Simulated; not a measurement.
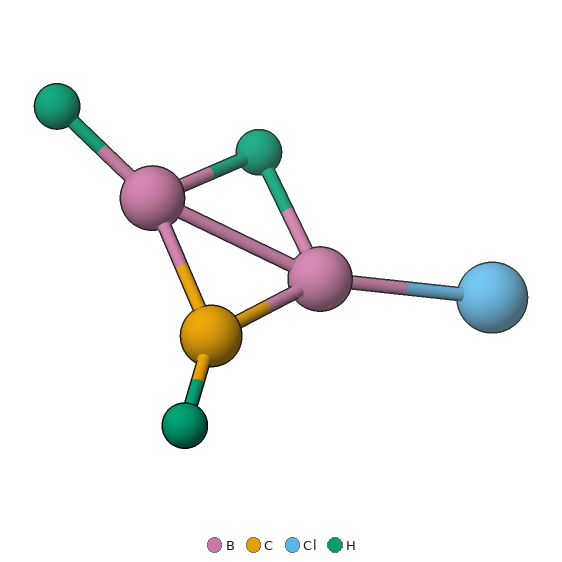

Simulated data, not a measurement (program: the program).

Rendered structure (ball-and-stick style). Every bond is drawn as one stick, whatever its order.

Description:

The molecule is CH₃B₂Cl. The point group is Cs. All atoms lie on one plane.

The PBE0-D4/def2-TZVP run behind this (7 atoms in its input) needed 13 s of wall time on 2 threads of Intel Xeon Platinum 8488C. The host was shared, and the program was a development build.
